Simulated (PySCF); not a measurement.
## Excited-state calculation, with input and output: C₃H₄F₂Si

- system: C₃H₄F₂Si, SMILES FCC#C[SiH2]F
- method: TDDFT PBE0/6-31G*, vertical, gas phase, core orbitals frozen in the response (PySCF 2.14.0)

The geometry comes from this level: PBE0-D3(BJ)/def2-SVP.

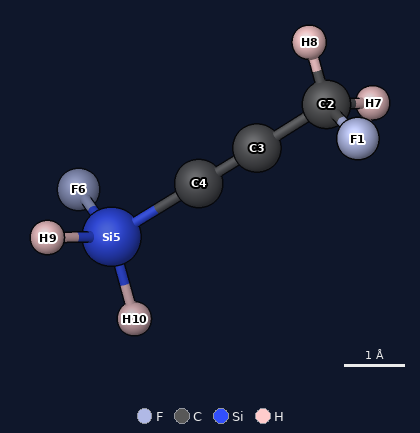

Figure 1. The structure as given in the input (ball-and-stick view, seen at a tilt; atoms are numbered from 1 in the order of the input).

## Input
```
{"job": {"kind": "uv", "xc": "PBE0", "basis": "6-31G*"}, "charge": 0, "multiplicity": 1}
F     -2.850419     1.041711    -0.137509
C     -2.205137    -0.142060    -0.363772
C     -0.769431    -0.031815    -0.132731
C      0.431437     0.038175     0.056779
Si     2.231753     0.143680     0.339258
F      2.875194    -1.323184     0.075640
H     -2.386660    -0.457471    -1.406299
H     -2.625871    -0.913873     0.304344
H      2.506186     0.524053     1.748379
H      2.843352     1.099209    -0.619339
```

The first line tells a small driver script what to run in PySCF; the rest is the geometry in Å.

Run as:
```bash
OMP_NUM_THREADS=1 python <driver script> task.json out
```

## Log
```
coarse grid: 9536 points
cycle   1  E = -605.3287154571  dE =  5.941e-01  |g| = 7.507e-01  |ddm| = 3.145e+00
cycle   2  E = -605.2194302546  dE =  1.093e-01  |g| = 1.108e+00  |ddm| = 1.475e+00
cycle   3  E = -605.4279468261  dE = -2.085e-01  |g| = 1.283e-01  |ddm| = 8.855e-01
cycle   4  E = -605.4308641802  dE = -2.917e-03  |g| = 7.743e-02  |ddm| = 1.584e-01
cycle   5  E = -605.4322838437  dE = -1.420e-03  |g| = 2.135e-02  |ddm| = 6.701e-02
cycle   6  E = -605.4323918457  dE = -1.080e-04  |g| = 3.166e-03  |ddm| = 2.165e-02
cycle   7  E = -605.4323936691  dE = -1.823e-06  |g| = 1.166e-03  |ddm| = 3.039e-03
final grid: 90248 points
cycle   8  E = -605.4037650025  dE = -1.719e-05  |g| = 5.314e-03  |ddm| = 1.606e-02
cycle   9  E = -605.4037609655  dE =  4.037e-06  |g| = 7.285e-03  |ddm| = 1.008e-02
cycle  10  E = -605.4037710829  dE = -1.012e-05  |g| = 1.141e-03  |ddm| = 5.504e-03
cycle  11  E = -605.4037713604  dE = -2.775e-07  |g| = 4.425e-04  |ddm| = 1.145e-03
cycle  12  E = -605.4037714083  dE = -4.791e-08  |g| = 9.178e-05  |ddm| = 4.026e-04
cycle  13  E = -605.4037714102  dE = -1.863e-09  |g| = 1.246e-05  |ddm| = 8.103e-05
cycle  14  E = -605.4037714102  dE = -2.376e-11  |g| = 7.618e-06  |ddm| = 1.395e-05
```

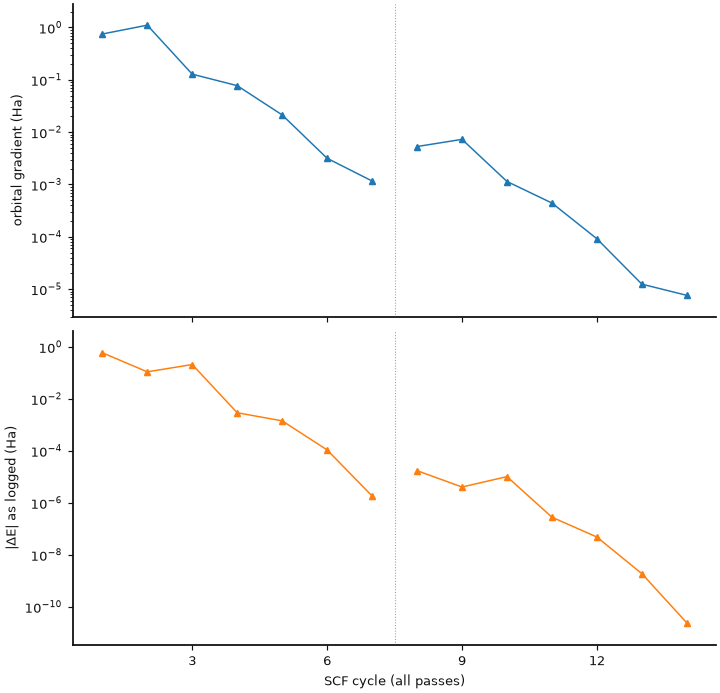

Figure 2. Convergence of the self-consistent field: orbital gradient and size of the energy change against the SCF cycle. The dotted line marks the change from a coarse to the final integration grid. The first 7 cycles use a coarse grid, the final grid takes over at cycle 8, and the field converges after 14 cycles in all.

```
converged SCF energy = -605.4037714102

Static polarisability (au): isotropic 50.438, principal 35.393 37.222 78.699

Singlet excitations
state   eV       nm        f      main configurations
  1   5.2575    235.8   0.00106   H->L 0.97
  2   6.0693    204.3   0.01042   H-1->L 0.61, H->L+1 0.38
  3   6.6324    186.9   0.00031   H-1->L+1 0.98
  4   7.5708    163.8   0.00110   H-2->L 0.95
  5   7.9876    155.2   0.01248   H-3->L 0.95
  6   8.0797    153.5   0.00098   H-4->L 0.95
  7   8.3015    149.4   0.94439   H->L+1 0.46, H-1->L 0.29, H-1->L+2 0.11
  8   8.4215    147.2   0.00446   H->L+2 0.92
  9   8.5439    145.1   0.00478   H-5->L 0.96
 10   8.9032    139.3   0.00243   H->L+3 0.85, H-3->L+1 0.10

Triplet excitations (Tamm-Dancoff, eV): 4.6129 4.8020 5.2369 6.1770
```

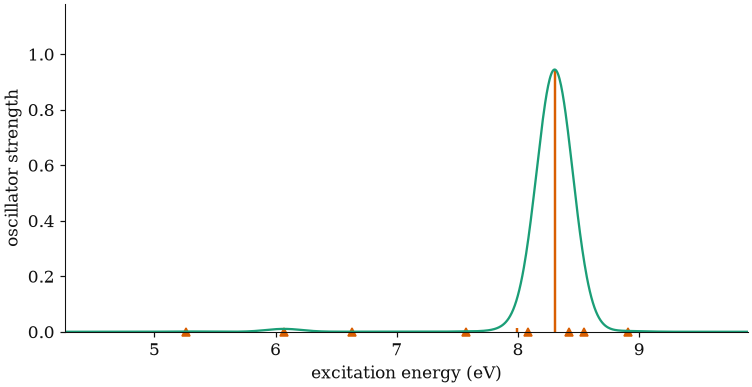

Figure 3. Computed excitations as sticks (degenerate states added up, dark ones marked on the axis), with a Gaussian envelope of 0.35 eV full width at half maximum, scaled to the tallest. Of the 10 states the lowest lies at 5.26 eV (f = 0.001); the strongest line is at 8.30 eV, or 149 nm (f = 0.944).

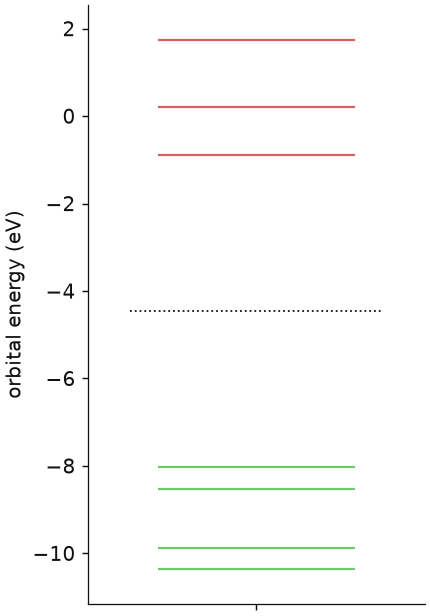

Figure 4. Orbital energies near the frontier; the dotted line parts filled from empty levels, and levels within 0.02 eV of each other stand side by side. Highest filled −8.02 eV, lowest empty −0.88 eV, 7.14 eV apart.

## Results in brief

| quantity | value |
| --- | --- |
| outcome | converged |
| total energy | −605.403771 hartree |
| HOMO | −8.02 eV |
| LUMO | −0.88 eV |
| dipole moment | 0.80 D |
| mean polarisability | 50.44 a.u. |
| lowest singlet excitation | 5.26 eV |
| hardware | 1 CPU thread, shared host |
| wall time | 13 s |
| peak memory | 0.49 GiB |

Hardware used: one thread of Arm Neoverse N1. The machine was shared with other jobs.
